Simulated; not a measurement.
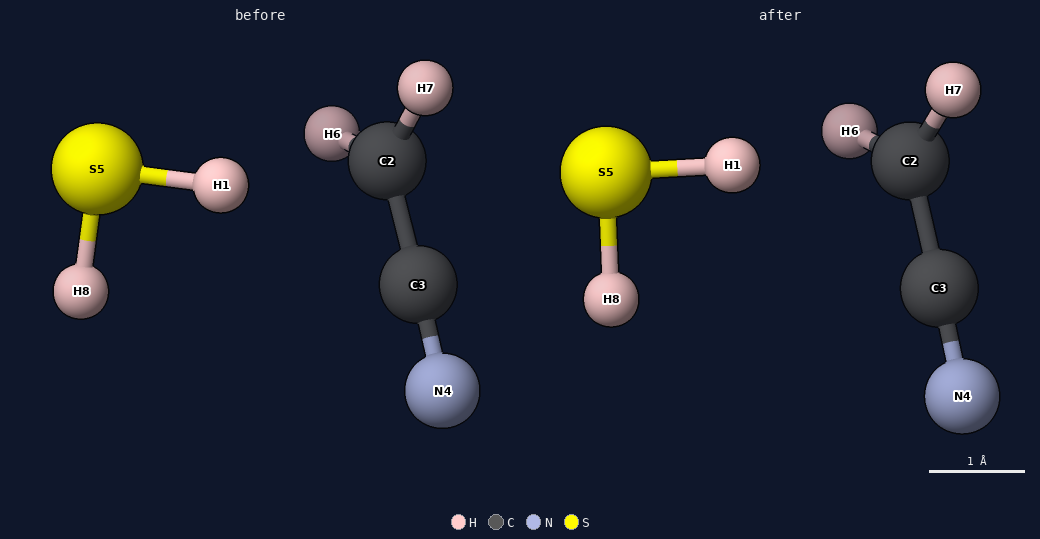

The structure of C₂H₄NS (multiplicity 2) before (left) and after (right) a constrained relaxation, at one scale.

A ball-and-stick model, seen at a tilt.

The reaction that was planned forms H1–S5 and breaks H1–C2 (atoms numbered from 1 in input order).

Theory: UKS PBE0-D4/def2-SVP. Set-up: held fixed: the distance between atoms 1 (H) and 5 (S), the distance between atoms 1 (H) and 2 (C), counting from 1; force threshold 0.04 eV/Å; at most 150 steps.

> Summarise the run.

The atom that moves furthest after the best rigid fit is H1 (0.26 Å). By element the largest moves are H 0.26 Å, S 0.12 Å, N 0.08 Å, C 0.04 Å. Some distances before and after: C2–C3 1.358 → 1.386 Å, S5–H8 1.327 → 1.351 Å, C2–H6 1.075 → 1.092 Å, C3–N4 1.162 → 1.172 Å. After 6 accepted moves (7 points after the start) the energy has fallen by 0.055 eV. The largest force component left free by the constraints goes from 0.92 to 0.035 eV/Å. The line search rejected the trial step at point 2 of the run, counted from 0.

Limits of the set-up: the start holds two separate molecules, 2.3 Å apart at their closest, whose relative position is a soft coordinate.

The PBE0-D4/def2-SVP run behind this (8 atoms in its input) took 13 s (wall time) on 4 threads of Arm Neoverse V1. Command: `dft run in.yaml --threads 4 --pin off --events-out ev --progress --plain --max-ram 9574MiB`. The host was shared, and the program was a development build.
